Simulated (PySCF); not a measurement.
C$_{5}$H$_{12}$P$_{2}$ (SMILES [H]/P=P/C(C)(C)CC)

The calculation's input:

```
{"job": {"kind": "uv", "xc": "CAM-B3LYP", "basis": "def2-SVPD", "nstates": 8, "ntriplets": 3}, "charge": 0, "multiplicity": 1}
C     -1.155301    -1.708845    -0.682264
C     -1.137696    -0.186088    -0.712294
C      0.077181     0.432737    -0.003012
C      0.020980     1.956801    -0.167147
C      0.086047     0.083714     1.480590
P      1.622773    -0.127038    -0.945045
P      2.927843    -0.603873     0.522882
H     -0.220937    -2.105843    -1.082816
H     -1.282083    -2.082555     0.330297
H     -1.973920    -2.087775    -1.289654
H     -2.049777     0.196639    -0.245944
H     -1.135533     0.145452    -1.754394
H      0.026439     2.232402    -1.221340
H      0.877810     2.426681     0.314880
H     -0.887630     2.351495     0.285594
H      0.879275     0.625062     1.995177
H      0.247387    -0.981412     1.636607
H     -0.866769     0.361351     1.930828
H      3.934106    -0.919657    -0.400408
```

Command:

```sh
OMP_NUM_THREADS=1 python probes_run.py task.json out
```

Geometry: GFN2-xTB.

All numbers below come from CAM-B3LYP/def2-SVPD, SCF density, gas phase (PySCF 2.14.0).

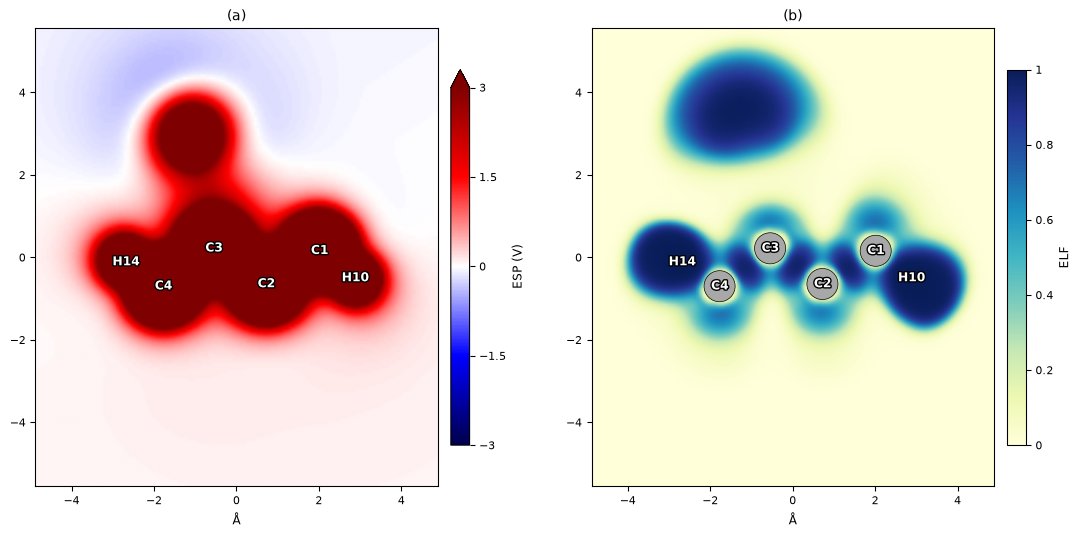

Figure 1. (a) electrostatic potential; (b) electron localisation function on the plane of atoms C1, C2 and C3. Grey discs cover the atomic cores in the ELF map.

Interpret the plot.

Answer.
- The section cuts through C and H sites.
- C–C (1.52 Å): the ELF peaks at about 0.95 between the atoms: a shared electron pair.
- C–H (1.09 Å): the ELF climbs to about 1 towards the hydrogen, as it does in any bond to H (an ordinary covalent bond to hydrogen).
- The ELF also peaks beside P7, away from the bonds: lone-pair regions.
- In this plane, outside the dense part of the molecule, the potential is most negative (−0.4 V) near P7, which lies off the plane.

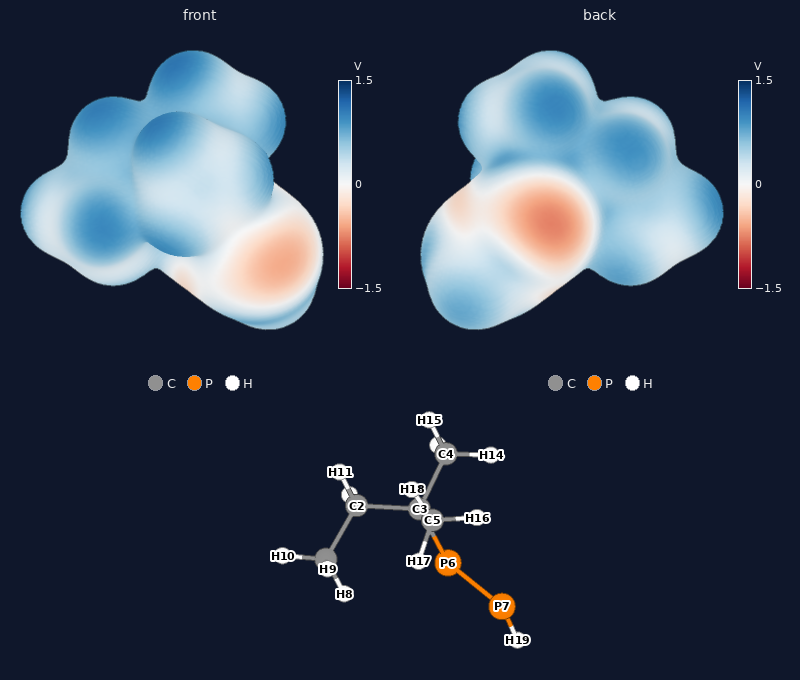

Figure 2. The molecular electrostatic potential painted on the density surface at 0.004 e/bohr³, seen from the front and from behind; the colour scale runs from red (negative) to blue (positive). The bare structure is drawn below in the same view.

Describe the electrostatic potential map.

Answer. The most negative region (about −0.7 V) lies over P6, the most positive (about +1.0 V) over H11, H13, H15 and H18.

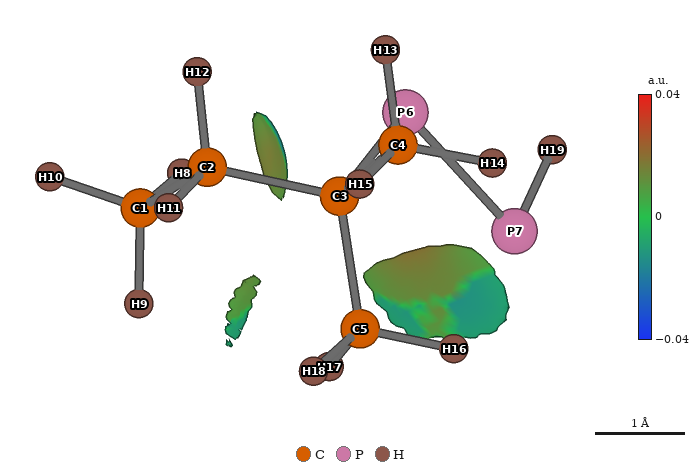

Figure 3. Non-covalent interaction (NCI) plot: the surface where the reduced density gradient is 0.5, for densities under 0.05 a.u., coloured by sign(λ₂)ρ; seen from one side.

Identify the weak interactions.

Answer.
- Between H8 and C1 on one side and P6 and C3 on the other: a weak contact, attractive (blue-green) on one side and crowded (olive to red) on the other
- Between P7 on one side and C5 and H16 on the other: a weak contact, attractive (blue-green) on one side and crowded (olive to red) on the other
- Near H17, H9 and C5: mostly steric crowding (olive to red)

The TDDFT CAM-B3LYP/def2-SVPD run behind this (19 atoms in its input) needed 53 s (wall time) on one thread of Arm Neoverse V2, with a peak memory of 1.2 GiB. The host was shared with other jobs, which can slow a run.
